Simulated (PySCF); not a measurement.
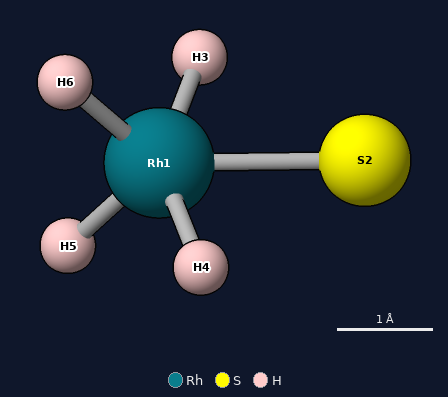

Fig. 1: The input geometry (ball-and-stick view, seen at a tilt; atoms are numbered from 1 in the order of the input). Sticks mark near contacts. Bond lengths as drawn: H–Rh 1.56 to 1.62 Å and Rh–S 2.17 Å.

RhSH$_{4}$: frequency calculation

System: RhSH$_{4}$, multiplicity 4.
Method: UKS-based PBE0, Rh def2-TZVP with ECP28, S def2-TZVP, H def2-TZVP; non-relativistic Hamiltonian with a scalar-relativistic core potential; density fitting (PySCF 2.14.0).

### Input file
```python
from pyscf import gto, scf, dft
mol = gto.M(atom='''
Rh     0.245210     0.424637     0.000000
S     -0.837484    -1.450297    -0.000000
H      0.029025     0.050264     1.563792
H      0.029025     0.050264    -1.563792
H      1.787759     0.662428     0.000000
H     -0.319898     1.879510     0.000000''',
    basis={'Rh': 'def2-TZVP', 'S': 'def2-TZVP', 'H': 'def2-TZVP'},
    ecp={'Rh': 'def2-TZVP'},
    charge=0, spin=3)
mf = dft.UKS(mol, xc='PBE0')
mf.grids.atom_grid = (75, 302)
aux = {'Rh': 'def2-universal-JKFIT', 'S': 'def2-universal-JKFIT', 'H': 'def2-universal-JKFIT'}
mf = mf.density_fit(auxbasis=aux)
mf.conv_tol = 1e-09
mf.diis_space = 10
mf.max_cycle = 60
mf.verbose = 4
mf.kernel()
```

The script is an equivalent of the set-up of the self-consistent field. The run itself was carried out by a driver, which started from the orbitals of the step before it where there was one and computed the further properties.

Launched with:
```bash
OMP_NUM_THREADS=4 python axn.py task.json out
```

### What the program printed
```
init E= -510.874546823898
  alpha nocc = 20  HOMO = -0.27339467958201  LUMO = -0.101432098755932
  beta  nocc = 17  HOMO = -0.290952743315791  LUMO = -0.168922263597708
  HOMO = -0.273394679582  LUMO = -0.168922263598  gap/eV = 2.84284
cycle= 1 E= -510.874546823792  delta_E= 1.05e-10  |g|= 1.51e-05  |ddm|= 1.91e-05
  alpha nocc = 20  HOMO = -0.273397320247157  LUMO = -0.101430702618748
  beta  nocc = 17  HOMO = -0.290958249680764  LUMO = -0.168920924251059
  HOMO = -0.273397320247  LUMO = -0.168920924251  gap/eV = 2.84295
cycle= 2 E= -510.874546823046  delta_E= 7.46e-10  |g|= 4.15e-05  |ddm|= 4.18e-05
  alpha nocc = 20  HOMO = -0.273396155981737  LUMO = -0.101432390407154
  beta  nocc = 17  HOMO = -0.290955390003122  LUMO = -0.168922927062211
  HOMO = -0.273396155982  LUMO = -0.168922927062  gap/eV = 2.84286
cycle= 3 E= -510.874546823896  delta_E= -8.5e-10  |g|= 9.07e-06  |ddm|= 2.88e-05
  alpha nocc = 20  HOMO = -0.273395659815722  LUMO = -0.101431899140694
  beta  nocc = 17  HOMO = -0.290954621963445  LUMO = -0.168922187950766
  HOMO = -0.273395659816  LUMO = -0.168922187951  gap/eV = 2.84287
cycle= 4 E= -510.874546823933  delta_E= -3.75e-11  |g|= 2.61e-07  |ddm|= 5.65e-06
  alpha nocc = 20  HOMO = -0.273395671879274  LUMO = -0.101431956807787
  beta  nocc = 17  HOMO = -0.290954604217053  LUMO = -0.168922257226332
  HOMO = -0.273395671879  LUMO = -0.168922257226  gap/eV = 2.84287
Extra cycle  E= -510.87454682393  delta_E= 2.61e-12  |g|= 7.31e-07  |ddm|= 6.75e-07
converged SCF energy = -510.87454682393  <S^2> = 3.7652315  2S+1 = 4.0076085
```

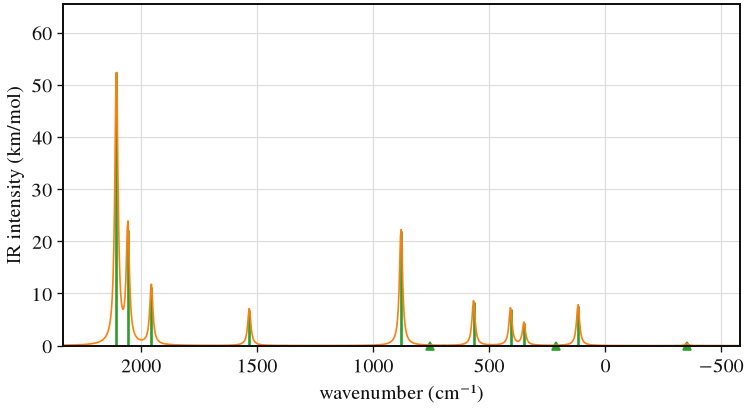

Fig. 2: Harmonic infrared spectrum, unscaled: sticks (degenerate modes added up, dark ones marked on the axis) with a Lorentzian envelope of 16 cm⁻¹ full width, scaled to the tallest stick; imaginary modes are drawn at negative wavenumbers. 12 modes from 352i to 2105 cm⁻¹, 1 imaginary beyond 8i (352i cm⁻¹): a first-order saddle point, if the geometry is stationary. The strongest line is at 2105 cm⁻¹ (52 km/mol). All modes, in cm⁻¹ (km/mol): 352i (0.4), 116 (7.7), 213 (0.0), 350 (4.3), 407 (7.0), 567 (8.4), 753 (0.0), 879 (22), 1533 (6.9), 1955 (11.2), 2056 (22), 2105 (52).

### Results in brief

| quantity | value |
| --- | --- |
| outcome | converged |
| total energy | −510.874547 hartree |
| ⟨S²⟩ | 3.765 |
| zero-point energy | 0.024906 hartree |
| dipole moment | 0.42 D |
| wavenumbers, lowest and highest | 352i and 2105 cm⁻¹ |
| hardware | 4 CPU threads, shared host |
| wall time | 3.1 min (CPU time 12 min) |
